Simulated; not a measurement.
Run report: Si3H8O3, molecular dynamics (part 1 of 4)

The run: molecular dynamics of Si3H8O3. Method and program: RKS PBE0/6-31G*.

It belongs to a series of runs on one base structure; here: dynamics from the start.

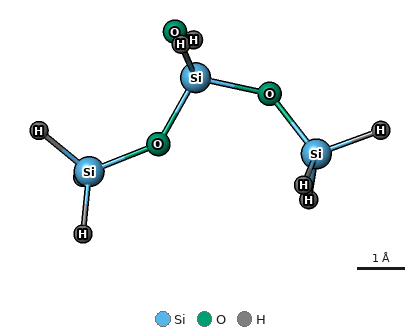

The input geometry (ball-and-stick view, seen at a tilt). Bond lengths as drawn: H–O 0.96 Å, H–Si 1.47 to 1.49 Å and O–Si 1.64 to 1.66 Å.

### The input
```yaml
crystal:
  periodic: [false, false, false]
  atoms:
    - { symbol: Si, position_ang: [-0.276511, -0.111698, 0.015665] }
    - { symbol: O, position_ang: [0.408921, -0.0398, 1.509779] }
    - { symbol: H, position_ang: [-0.1051, 0.404479, 2.194085] }
    - { symbol: H, position_ang: [0.826243, -0.35826, -0.929653] }
    - { symbol: O, position_ang: [-1.049927, 1.294896, -0.316275] }
    - { symbol: Si, position_ang: [-2.448927, 1.80065, -1.04958] }
    - { symbol: H, position_ang: [-3.630212, 1.497254, -0.195557] }
    - { symbol: H, position_ang: [-2.349385, 3.270719, -1.240634] }
    - { symbol: H, position_ang: [-2.629362, 1.142649, -2.372584] }
    - { symbol: O, position_ang: [-1.397642, -1.310145, -0.092639] }
    - { symbol: Si, position_ang: [-1.661618, -2.842941, 0.479354] }
    - { symbol: H, position_ang: [-2.15604, -2.798709, 1.883884] }
    - { symbol: H, position_ang: [-2.694273, -3.479733, -0.378624] }
    - { symbol: H, position_ang: [-0.411965, -3.65316, 0.435279] }
basis:
  gaussian: { orbitals: "6-31G*" }
hamiltonian:
  xc: pbe0
md:
  timestep: 0.5
  n_steps: 136
  ensemble: nvt_nose_hoover
  temperature: 300.0
  initial_velocities: maxwell_boltzmann
  seed: 260576
  nose_hoover: { tau: 300.0, chain_length: 3 }
  masses: [{ species: H, mass: 3.016 }]
```

Run on 2 threads of Intel Xeon @ 2.50GHz (Skylake/Cascade Lake), 189 GiB of memory available, shared host.

Command:
```bash
dft run input.yaml --threads 2 --pin off --max-ram 3072MiB --backend cpu --events-out ev --progress --plain --runs-dir out
```

### Log
```
Engine: dft, x86_64-unknown-linux-gnu
Functional definition: PBE0
  parameter a = 0.25
  parameter kappa = 0.804
  parameter beta = 0.06672455060314922
  exchange = (1 - a)*pbe_x(kappa = kappa, mu = beta*pi^2/3) + a*exact_x
  correlation = pbe_c(beta = beta)
1199 factors; integrals over basis functions are off by at most 7.2e-4 eV
mean field evaluation 1: about -29881.9943 eV, gradient 7.5e1 eV
mean field evaluation 2: about -29868.6544 eV, gradient 1.1e2 eV
mean field evaluation 4: about -29891.3141 eV, gradient 5.3e0 eV
mean field evaluation 8: about -29891.3937 eV, gradient 1.0e-1 eV
mean field evaluation 16: about -29891.3938 eV, gradient 4.8e-5 eV
mean field -29891.39375201 eV, -1098.4884592721 hartree, gradient 4.8e-5 eV, S^2 0.000000; 0 other end points of the search recorded, 0 dependent functions left out
the calculation of the forces begins
reference -29891.39378866 eV, -1098.4884606187 hartree; 37, 37 occupied and 81, 81 virtual orbitals, 1199 factors
md step     0: t =     0.00 fs  T =   300.0 K  F+E_penalty+E_count = -29891.39375201 eV  E_kin = 0.465336 eV  conserved = -29890.92841602 eV  (25 SCF iters)
these checks for a lower state are left out or cut short: starts, cluster_reference, orbital_swaps, neighbouring_geometries, increment
1199 factors; integrals over basis functions are off by at most 7.2e-4 eV
mean field -29891.39188945 eV, -1098.4883908242 hartree, gradient 9.1e-6 eV, S^2 0.000000; 0 other end points of the search recorded, 0 dependent functions left out
the calculation of the forces begins
reference -29891.39192608 eV, -1098.4883921705 hartree; 37, 37 occupied and 81, 81 virtual orbitals, 1199 factors
md step     1: t =     0.50 fs  T =   298.8 K  F+E_penalty+E_count = -29891.39188945 eV  E_kin = 0.463482 eV  conserved = -29890.92840697 eV  (25 SCF iters)
[... from here on the SCF iterations and repeated set-up lines of each step are left out, up to the last step ...]
md step     2: t =     1.00 fs  T =   295.3 K  F+E_penalty+E_count = -29891.38650466 eV  E_kin = 0.458117 eV  conserved = -29890.92838799 eV  (24 SCF iters)
md step     3: t =     1.50 fs  T =   289.8 K  F+E_penalty+E_count = -29891.37788249 eV  E_kin = 0.449521 eV  conserved = -29890.92836175 eV  (24 SCF iters)
md step     4: t =     2.00 fs  T =   282.4 K  F+E_penalty+E_count = -29891.36642729 eV  E_kin = 0.438096 eV  conserved = -29890.92833101 eV  (25 SCF iters)
md step     5: t =     2.50 fs  T =   273.6 K  F+E_penalty+E_count = -29891.35261947 eV  E_kin = 0.424321 eV  conserved = -29890.92829847 eV  (24 SCF iters)
md step     6: t =     3.00 fs  T =   263.5 K  F+E_penalty+E_count = -29891.33696975 eV  E_kin = 0.408704 eV  conserved = -29890.92826692 eV  (24 SCF iters)
md step     7: t =     3.50 fs  T =   252.6 K  F+E_penalty+E_count = -29891.31997675 eV  E_kin = 0.391740 eV  conserved = -29890.92823814 eV  (24 SCF iters)
md step     8: t =     4.00 fs  T =   241.0 K  F+E_penalty+E_count = -29891.30209689 eV  E_kin = 0.373886 eV  conserved = -29890.92821334 eV  (23 SCF iters)
md step     9: t =     4.50 fs  T =   229.2 K  F+E_penalty+E_count = -29891.28372668 eV  E_kin = 0.355538 eV  conserved = -29890.92819234 eV  (23 SCF iters)
md step    10: t =     5.00 fs  T =   217.3 K  F+E_penalty+E_count = -29891.26520124 eV  E_kin = 0.337032 eV  conserved = -29890.92817507 eV  (23 SCF iters)
md step    11: t =     5.50 fs  T =   205.4 K  F+E_penalty+E_count = -29891.24680039 eV  E_kin = 0.318648 eV  conserved = -29890.92816050 eV  (24 SCF iters)
md step    12: t =     6.00 fs  T =   193.8 K  F+E_penalty+E_count = -29891.22876219 eV  E_kin = 0.300625 eV  conserved = -29890.92814773 eV  (23 SCF iters)
md step    13: t =     6.50 fs  T =   182.6 K  F+E_penalty+E_count = -29891.21129547 eV  E_kin = 0.283173 eV  conserved = -29890.92813631 eV  (23 SCF iters)
md step    14: t =     7.00 fs  T =   171.8 K  F+E_penalty+E_count = -29891.19458748 eV  E_kin = 0.266478 eV  conserved = -29890.92812604 eV  (23 SCF iters)
md step    15: t =     7.50 fs  T =   161.6 K  F+E_penalty+E_count = -29891.17880536 eV  E_kin = 0.250709 eV  conserved = -29890.92811733 eV  (23 SCF iters)
md step    16: t =     8.00 fs  T =   152.2 K  F+E_penalty+E_count = -29891.16409036 eV  E_kin = 0.236005 eV  conserved = -29890.92811085 eV  (24 SCF iters)
md step    17: t =     8.50 fs  T =   143.4 K  F+E_penalty+E_count = -29891.15054749 eV  E_kin = 0.222470 eV  conserved = -29890.92810745 eV  (24 SCF iters)
md step    18: t =     9.00 fs  T =   135.5 K  F+E_penalty+E_count = -29891.13823278 eV  E_kin = 0.210160 eV  conserved = -29890.92810771 eV  (24 SCF iters)
md step    19: t =     9.50 fs  T =   128.3 K  F+E_penalty+E_count = -29891.12714273 eV  E_kin = 0.199071 eV  conserved = -29890.92811223 eV  (24 SCF iters)
md step    20: t =    10.00 fs  T =   121.9 K  F+E_penalty+E_count = -29891.11720686 eV  E_kin = 0.189132 eV  conserved = -29890.92812098 eV  (23 SCF iters)
md step    21: t =    10.50 fs  T =   116.2 K  F+E_penalty+E_count = -29891.10828779 eV  E_kin = 0.180206 eV  conserved = -29890.92813349 eV  (27 SCF iters)
md step    22: t =    11.00 fs  T =   111.0 K  F+E_penalty+E_count = -29891.10018881 eV  E_kin = 0.172098 eV  conserved = -29890.92814874 eV  (23 SCF iters)
md step    23: t =    11.50 fs  T =   106.1 K  F+E_penalty+E_count = -29891.09267023 eV  E_kin = 0.164570 eV  conserved = -29890.92816536 eV  (23 SCF iters)
md step    24: t =    12.00 fs  T =   101.5 K  F+E_penalty+E_count = -29891.08547282 eV  E_kin = 0.157363 eV  conserved = -29890.92818134 eV  (24 SCF iters)
md step    25: t =    12.50 fs  T =    96.9 K  F+E_penalty+E_count = -29891.07834822 eV  E_kin = 0.150232 eV  conserved = -29890.92819467 eV  (24 SCF iters)
md step    26: t =    13.00 fs  T =    92.2 K  F+E_penalty+E_count = -29891.07109199 eV  E_kin = 0.142975 eV  conserved = -29890.92820337 eV  (23 SCF iters)
md step    27: t =    13.50 fs  T =    87.3 K  F+E_penalty+E_count = -29891.06357587 eV  E_kin = 0.135464 eV  conserved = -29890.92820536 eV  (24 SCF iters)
md step    28: t =    14.00 fs  T =    82.3 K  F+E_penalty+E_count = -29891.05577688 eV  E_kin = 0.127678 eV  conserved = -29890.92820012 eV  (24 SCF iters)
md step    29: t =    14.50 fs  T =    77.2 K  F+E_penalty+E_count = -29891.04779285 eV  E_kin = 0.119716 eV  conserved = -29890.92818655 eV  (24 SCF iters)
md step    30: t =    15.00 fs  T =    72.1 K  F+E_penalty+E_count = -29891.03984913 eV  E_kin = 0.111800 eV  conserved = -29890.92816572 eV  (24 SCF iters)
md step    31: t =    15.50 fs  T =    67.2 K  F+E_penalty+E_count = -29891.03228455 eV  E_kin = 0.104270 eV  conserved = -29890.92813947 eV  (24 SCF iters)
md step    32: t =    16.00 fs  T =    62.9 K  F+E_penalty+E_count = -29891.02552234 eV  E_kin = 0.097544 eV  conserved = -29890.92811047 eV  (24 SCF iters)
md step    33: t =    16.50 fs  T =    59.4 K  F+E_penalty+E_count = -29891.02002718 eV  E_kin = 0.092085 eV  conserved = -29890.92808236 eV  (24 SCF iters)
md step    34: t =    17.00 fs  T =    57.0 K  F+E_penalty+E_count = -29891.01625222 eV  E_kin = 0.088341 eV  conserved = -29890.92805809 eV  (25 SCF iters)
md step    35: t =    17.50 fs  T =    55.9 K  F+E_penalty+E_count = -29891.01458810 eV  E_kin = 0.086702 eV  conserved = -29890.92804070 eV  (24 SCF iters)
md step    36: t =    18.00 fs  T =    56.4 K  F+E_penalty+E_count = -29891.01531701 eV  E_kin = 0.087448 eV  conserved = -29890.92803181 eV  (25 SCF iters)
md step    37: t =    18.50 fs  T =    58.5 K  F+E_penalty+E_count = -29891.01858359 eV  E_kin = 0.090723 eV  conserved = -29890.92803241 eV  (24 SCF iters)
md step    38: t =    19.00 fs  T =    62.2 K  F+E_penalty+E_count = -29891.02438223 eV  E_kin = 0.096522 eV  conserved = -29890.92804207 eV  (23 SCF iters)
md step    39: t =    19.50 fs  T =    67.5 K  F+E_penalty+E_count = -29891.03256381 eV  E_kin = 0.104697 eV  conserved = -29890.92805911 eV  (23 SCF iters)
md step    40: t =    20.00 fs  T =    74.1 K  F+E_penalty+E_count = -29891.04285910 eV  E_kin = 0.114981 eV  conserved = -29890.92808200 eV  (24 SCF iters)
md step    41: t =    20.50 fs  T =    81.9 K  F+E_penalty+E_count = -29891.05490969 eV  E_kin = 0.127020 eV  conserved = -29890.92810807 eV  (24 SCF iters)
md step    42: t =    21.00 fs  T =    90.5 K  F+E_penalty+E_count = -29891.06830585 eV  E_kin = 0.140405 eV  conserved = -29890.92813513 eV  (24 SCF iters)
md step    43: t =    21.50 fs  T =    99.7 K  F+E_penalty+E_count = -29891.08262121 eV  E_kin = 0.154712 eV  conserved = -29890.92816090 eV  (23 SCF iters)
md step    44: t =    22.00 fs  T =   109.3 K  F+E_penalty+E_count = -29891.09744399 eV  E_kin = 0.169532 eV  conserved = -29890.92818453 eV  (26 SCF iters)
md step    45: t =    22.50 fs  T =   118.9 K  F+E_penalty+E_count = -29891.11239764 eV  E_kin = 0.184488 eV  conserved = -29890.92820511 eV  (24 SCF iters)
md step    46: t =    23.00 fs  T =   128.5 K  F+E_penalty+E_count = -29891.12715506 eV  E_kin = 0.199254 eV  conserved = -29890.92822192 eV  (23 SCF iters)
md step    47: t =    23.50 fs  T =   137.7 K  F+E_penalty+E_count = -29891.14144547 eV  E_kin = 0.213560 eV  conserved = -29890.92823506 eV  (24 SCF iters)
md step    48: t =    24.00 fs  T =   146.5 K  F+E_penalty+E_count = -29891.15505402 eV  E_kin = 0.227190 eV  conserved = -29890.92824483 eV  (24 SCF iters)
md step    49: t =    24.50 fs  T =   154.7 K  F+E_penalty+E_count = -29891.16781776 eV  E_kin = 0.239980 eV  conserved = -29890.92825159 eV  (24 SCF iters)
md step    50: t =    25.00 fs  T =   162.3 K  F+E_penalty+E_count = -29891.17961986 eV  E_kin = 0.251813 eV  conserved = -29890.92825575 eV  (24 SCF iters)
md step    51: t =    25.50 fs  T =   169.3 K  F+E_penalty+E_count = -29891.19038400 eV  E_kin = 0.262614 eV  conserved = -29890.92825758 eV  (23 SCF iters)
md step    52: t =    26.00 fs  T =   175.6 K  F+E_penalty+E_count = -29891.20007057 eV  E_kin = 0.272341 eV  conserved = -29890.92825714 eV  (24 SCF iters)
md step    53: t =    26.50 fs  T =   181.2 K  F+E_penalty+E_count = -29891.20867605 eV  E_kin = 0.280991 eV  conserved = -29890.92825439 eV  (23 SCF iters)
md step    54: t =    27.00 fs  T =   186.1 K  F+E_penalty+E_count = -29891.21623495 eV  E_kin = 0.288600 eV  conserved = -29890.92824905 eV  (23 SCF iters)
md step    55: t =    27.50 fs  T =   190.3 K  F+E_penalty+E_count = -29891.22282387 eV  E_kin = 0.295243 eV  conserved = -29890.92824097 eV  (23 SCF iters)
md step    56: t =    28.00 fs  T =   194.1 K  F+E_penalty+E_count = -29891.22856482 eV  E_kin = 0.301042 eV  conserved = -29890.92823000 eV  (24 SCF iters)
md step    57: t =    28.50 fs  T =   197.4 K  F+E_penalty+E_count = -29891.23362587 eV  E_kin = 0.306165 eV  conserved = -29890.92821672 eV  (24 SCF iters)
md step    58: t =    29.00 fs  T =   200.4 K  F+E_penalty+E_count = -29891.23821439 eV  E_kin = 0.310819 eV  conserved = -29890.92820191 eV  (24 SCF iters)
md step    59: t =    29.50 fs  T =   203.2 K  F+E_penalty+E_count = -29891.24256278 eV  E_kin = 0.315234 eV  conserved = -29890.92818704 eV  (24 SCF iters)
md step    60: t =    30.00 fs  T =   206.1 K  F+E_penalty+E_count = -29891.24690487 eV  E_kin = 0.319642 eV  conserved = -29890.92817400 eV  (24 SCF iters)
md step    61: t =    30.50 fs  T =   209.0 K  F+E_penalty+E_count = -29891.25144545 eV  E_kin = 0.324246 eV  conserved = -29890.92816477 eV  (24 SCF iters)
md step    62: t =    31.00 fs  T =   212.2 K  F+E_penalty+E_count = -29891.25632826 eV  E_kin = 0.329187 eV  conserved = -29890.92816133 eV  (24 SCF iters)
md step    63: t =    31.50 fs  T =   215.7 K  F+E_penalty+E_count = -29891.26160719 eV  E_kin = 0.334520 eV  conserved = -29890.92816459 eV  (24 SCF iters)
md step    64: t =    32.00 fs  T =   219.3 K  F+E_penalty+E_count = -29891.26722962 eV  E_kin = 0.340191 eV  conserved = -29890.92817493 eV  (23 SCF iters)
md step    65: t =    32.50 fs  T =   223.1 K  F+E_penalty+E_count = -29891.27303315 eV  E_kin = 0.346038 eV  conserved = -29890.92819114 eV  (24 SCF iters)
md step    66: t =    33.00 fs  T =   226.8 K  F+E_penalty+E_count = -29891.27876089 eV  E_kin = 0.351807 eV  conserved = -29890.92821176 eV  (28 SCF iters)
md step    67: t =    33.50 fs  T =   230.3 K  F+E_penalty+E_count = -29891.28408839 eV  E_kin = 0.357175 eV  conserved = -29890.92823425 eV  (24 SCF iters)
md step    68: t =    34.00 fs  T =   233.2 K  F+E_penalty+E_count = -29891.28866056 eV  E_kin = 0.361789 eV  conserved = -29890.92825605 eV  (24 SCF iters)
md step    69: t =    34.50 fs  T =   235.5 K  F+E_penalty+E_count = -29891.29213011 eV  E_kin = 0.365305 eV  conserved = -29890.92827562 eV  (24 SCF iters)
md step    70: t =    35.00 fs  T =   236.9 K  F+E_penalty+E_count = -29891.29418884 eV  E_kin = 0.367414 eV  conserved = -29890.92829127 eV  (23 SCF iters)
md step    71: t =    35.50 fs  T =   237.2 K  F+E_penalty+E_count = -29891.29459185 eV  E_kin = 0.367874 eV  conserved = -29890.92830218 eV  (24 SCF iters)
md step    72: t =    36.00 fs  T =   236.3 K  F+E_penalty+E_count = -29891.29316998 eV  E_kin = 0.366513 eV  conserved = -29890.92830854 eV  (23 SCF iters)
md step    73: t =    36.50 fs  T =   234.2 K  F+E_penalty+E_count = -29891.28983055 eV  E_kin = 0.363239 eV  conserved = -29890.92831014 eV  (23 SCF iters)
md step    74: t =    37.00 fs  T =   230.8 K  F+E_penalty+E_count = -29891.28455355 eV  E_kin = 0.358032 eV  conserved = -29890.92830798 eV  (23 SCF iters)
md step    75: t =    37.50 fs  T =   226.2 K  F+E_penalty+E_count = -29891.27738029 eV  E_kin = 0.350930 eV  conserved = -29890.92830267 eV  (24 SCF iters)
md step    76: t =    38.00 fs  T =   220.5 K  F+E_penalty+E_count = -29891.26840312 eV  E_kin = 0.342027 eV  conserved = -29890.92829481 eV  (23 SCF iters)
md step    77: t =    38.50 fs  T =   213.7 K  F+E_penalty+E_count = -29891.25775584 eV  E_kin = 0.331454 eV  conserved = -29890.92828469 eV  (23 SCF iters)
md step    78: t =    39.00 fs  T =   205.9 K  F+E_penalty+E_count = -29891.24560781 eV  E_kin = 0.319380 eV  conserved = -29890.92827251 eV  (23 SCF iters)
md step    79: t =    39.50 fs  T =   197.3 K  F+E_penalty+E_count = -29891.23216098 eV  E_kin = 0.306009 eV  conserved = -29890.92825824 eV  (24 SCF iters)
md step    80: t =    40.00 fs  T =   188.0 K  F+E_penalty+E_count = -29891.21765021 eV  E_kin = 0.291573 eV  conserved = -29890.92824168 eV  (23 SCF iters)
md step    81: t =    40.50 fs  T =   178.2 K  F+E_penalty+E_count = -29891.20234547 eV  E_kin = 0.276343 eV  conserved = -29890.92822262 eV  (23 SCF iters)
md step    82: t =    41.00 fs  T =   168.0 K  F+E_penalty+E_count = -29891.18655434 eV  E_kin = 0.260627 eV  conserved = -29890.92820138 eV  (24 SCF iters)
md step    83: t =    41.50 fs  T =   157.8 K  F+E_penalty+E_count = -29891.17062086 eV  E_kin = 0.244769 eV  conserved = -29890.92817772 eV  (23 SCF iters)
md step    84: t =    42.00 fs  T =   147.7 K  F+E_penalty+E_count = -29891.15492296 eV  E_kin = 0.229145 eV  conserved = -29890.92815253 eV  (24 SCF iters)
md step    85: t =    42.50 fs  T =   138.1 K  F+E_penalty+E_count = -29891.13986135 eV  E_kin = 0.214155 eV  conserved = -29890.92812693 eV  (24 SCF iters)
md step    86: t =    43.00 fs  T =   129.1 K  F+E_penalty+E_count = -29891.12584209 eV  E_kin = 0.200204 eV  conserved = -29890.92810250 eV  (24 SCF iters)
md step    87: t =    43.50 fs  T =   121.0 K  F+E_penalty+E_count = -29891.11325169 eV  E_kin = 0.187676 eV  conserved = -29890.92808138 eV  (24 SCF iters)
md step    88: t =    44.00 fs  T =   114.1 K  F+E_penalty+E_count = -29891.10242536 eV  E_kin = 0.176906 eV  conserved = -29890.92806540 eV  (24 SCF iters)
md step    89: t =    44.50 fs  T =   108.4 K  F+E_penalty+E_count = -29891.09361443 eV  E_kin = 0.168141 eV  conserved = -29890.92805696 eV  (23 SCF iters)
md step    90: t =    45.00 fs  T =   104.1 K  F+E_penalty+E_count = -29891.08695373 eV  E_kin = 0.161518 eV  conserved = -29890.92805697 eV  (27 SCF iters)
md step    91: t =    45.50 fs  T =   101.2 K  F+E_penalty+E_count = -29891.08244120 eV  E_kin = 0.157032 eV  conserved = -29890.92806646 eV  (23 SCF iters)
```

Time and hardware: the PBE0/6-31G* dynamics run behind this (14 atoms in its input) needed 22 min (wall time) on 2 threads of Intel Xeon at 2.5 GHz (Skylake/Cascade Lake). The machine was shared with other jobs. The program was a development build.
